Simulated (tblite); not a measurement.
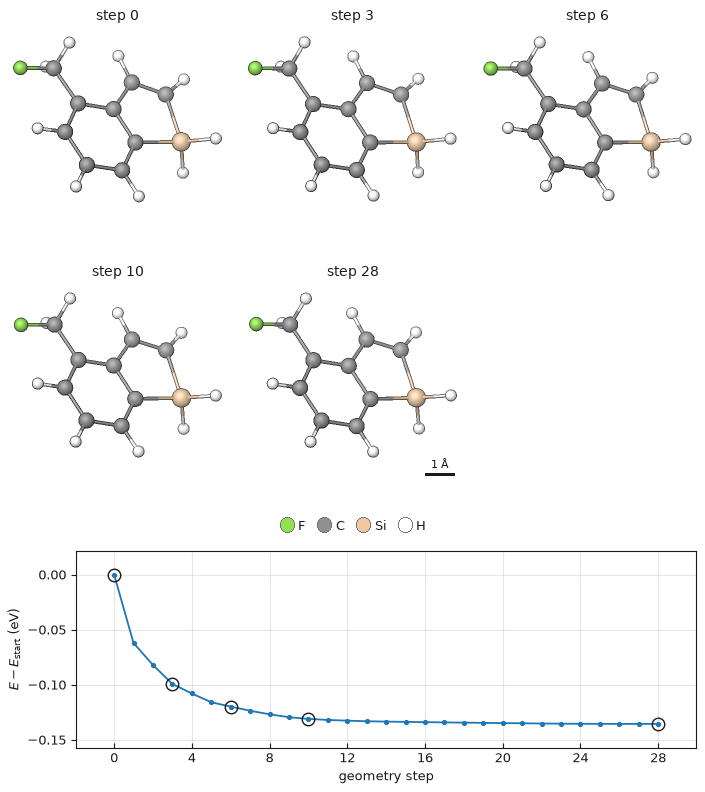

Frames of a relaxation of C9H9FSi, marked on the history of the run. Style: ball-and-stick. Shown at a tilt.

All numbers below come from GFN2-xTB geometry optimisation, gas phase (tblite 0.8.0). 

What happens along the run?

The energy falls by 0.136 eV in 28 geometry steps. The atom that moves furthest after the best rigid fit is an H atom (0.15 Å). Largest moves by element: H 0.15 Å, C 0.06 Å, F 0.04 Å, Si 0.01 Å. Among the contacts that change: H–Si 1.495 → 1.464 Å, C–C 1.420 → 1.390 Å, C–C 1.484 → 1.458 Å, C–F 1.349 → 1.372 Å. Among the angles between lasting bonds that change: Si–C–H 120.7° → 127.4°, C–C–H 125.9° → 121.7°, H–Si–H 114.9° → 111.9°. Cost: 0.17 s on 1 thread of AMD EPYC 9R45 96-Core Processor (shared host). From step 0 to 3: an H atom moves most (0.03 Å), energy −0.099 eV. From step 3 to 6: an H atom moves most (0.05 Å), energy −0.021 eV. From step 6 to 10: an H atom moves most (0.05 Å), energy −0.011 eV. From step 10 to 28: the F atom moves most (0.04 Å), energy −0.005 eV.

```json
{"step": "0", "E − E(0), eV": "0.0000"}
{"step": "1", "E − E(0), eV": "-0.0621"}
{"step": "2", "E − E(0), eV": "-0.0820"}
{"step": "3", "E − E(0), eV": "-0.0993"}
{"step": "4", "E − E(0), eV": "-0.1079"}
{"step": "5", "E − E(0), eV": "-0.1159"}
{"step": "6", "E − E(0), eV": "-0.1198"}
{"step": "7", "E − E(0), eV": "-0.1236"}
{"step": "8", "E − E(0), eV": "-0.1268"}
{"step": "9", "E − E(0), eV": "-0.1294"}
{"step": "10", "E − E(0), eV": "-0.1310"}
{"step": "11", "E − E(0), eV": "-0.1319"}
{"step": "12", "E − E(0), eV": "-0.1326"}
{"step": "13", "E − E(0), eV": "-0.1331"}
{"step": "14", "E − E(0), eV": "-0.1334"}
{"step": "15", "E − E(0), eV": "-0.1337"}
{"step": "16", "E − E(0), eV": "-0.1339"}
{"step": "17", "E − E(0), eV": "-0.1342"}
{"step": "18", "E − E(0), eV": "-0.1344"}
{"step": "19", "E − E(0), eV": "-0.1346"}
{"step": "20", "E − E(0), eV": "-0.1348"}
{"step": "21", "E − E(0), eV": "-0.1349"}
{"step": "22", "E − E(0), eV": "-0.1352"}
{"step": "23", "E − E(0), eV": "-0.1353"}
{"step": "24", "E − E(0), eV": "-0.1354"}
{"step": "25", "E − E(0), eV": "-0.1355"}
{"step": "26", "E − E(0), eV": "-0.1355"}
{"step": "27", "E − E(0), eV": "-0.1355"}
{"step": "28", "E − E(0), eV": "-0.1356"}
```
